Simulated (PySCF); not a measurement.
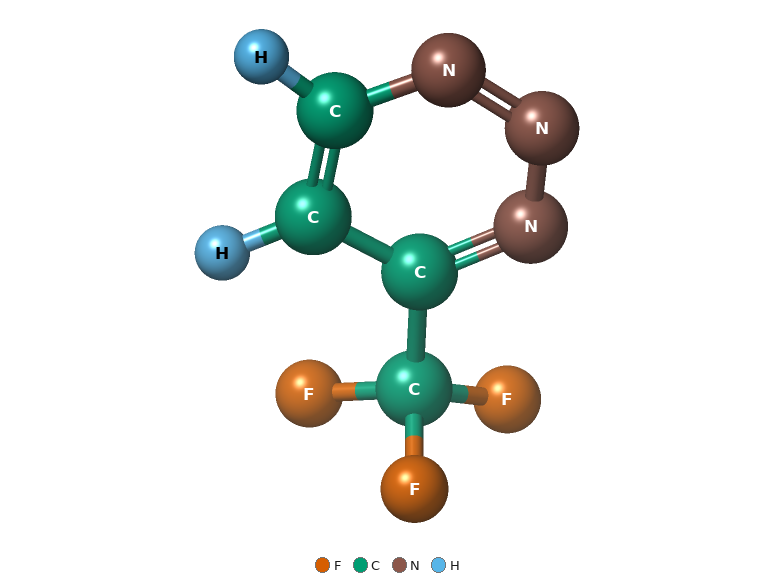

The picture shows a molecular structure as a ball-and-stick model.

Geometry: an end point of a reaction path computed with GFN2-xTB.

What does the picture show?

It has 12 atoms: 4 carbon, 2 hydrogen, 3 fluorine and 3 nitrogen (C₄H₂F₃N₃). As SMILES it reads `FC(F)(F)c1ccnnn1`. Independent rings (smallest set): 1 of 6 members, 1 of them aromatic. Among its groups: C–F bond. Coordination: 1 C tetrahedral; 3 C trigonal planar; 3 N bent.

The PBE0/pcSseg-1 NMR shielding run behind this (12 atoms in its input) took 34 s (wall time) on one thread of Intel Xeon Platinum 8488C, with a peak memory of 0.8 GiB. The host was shared with other jobs.
